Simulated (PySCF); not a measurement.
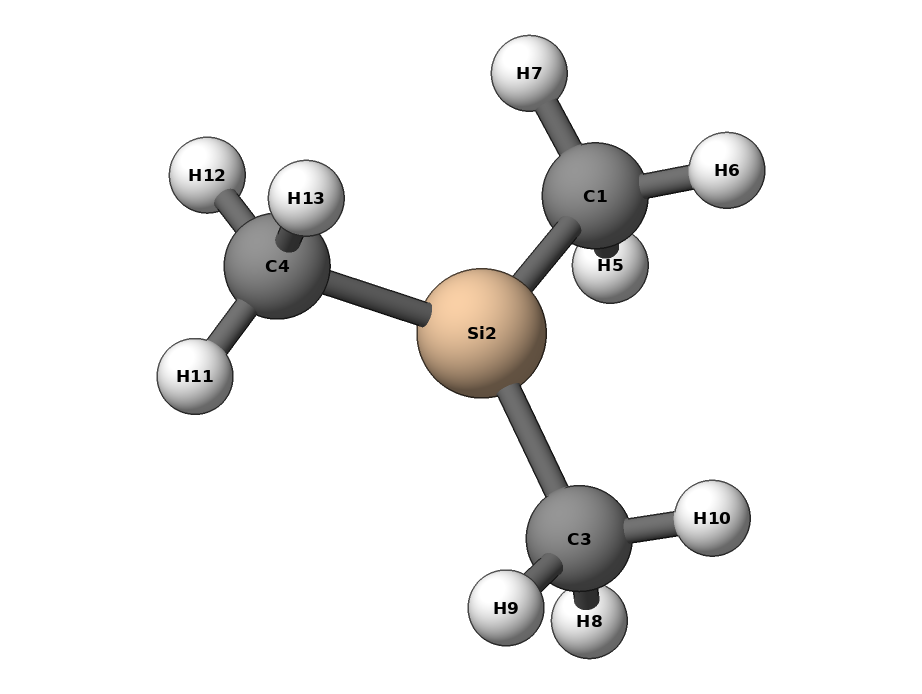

Charge +1, singlet. Computed geometry: PBE0-D3(BJ)/def2-SVP optimisation. No frequency run is at hand to confirm it as a minimum. Properties computed with GIAO B97-2/pcSseg-2 NMR shielding, non-relativistic, gas phase (PySCF 2.14.0). Principal shieldings σ11 ≤ σ22 ≤ σ33, span Ω = σ33 − σ11, skew κ = 3(σiso − σ22)/Ω.

Give the shielding tensors of the Si atoms.

```tsv
atom	σ11	σ22	σ33	σiso	Ω	κ
Si2	−185.7	−157.4	258.9	−28.1	444.6	0.87
```

Shieldings and span in ppm.

Cost: the B97-2/pcSseg-2 NMR shielding run behind this (13 atoms in its input) took 47 s of wall time on one thread (processor not recorded).
